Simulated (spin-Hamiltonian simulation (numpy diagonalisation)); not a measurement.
# EPR of an aluminium centre at 9.8 and 94 GHz

Powder spectra of a spin-1/2 centre with an aluminium nucleus, simulated with one spin Hamiltonian at two microwave frequencies and drawn against g in place of the field. Parameters: spin S = 1/2; g = 2.0028; A⊥(²⁷Al) = 459 MHz and A∥(²⁷Al) = 470 MHz. The lines are 0.5 mT wide (peak to peak).

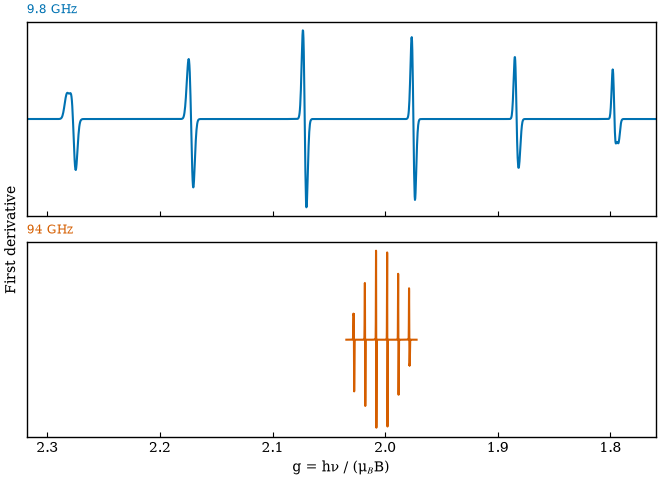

The hyperfine splitting by ²⁷Al is about the same in field at each frequency, so on the g scale it shrinks as the frequency grows.
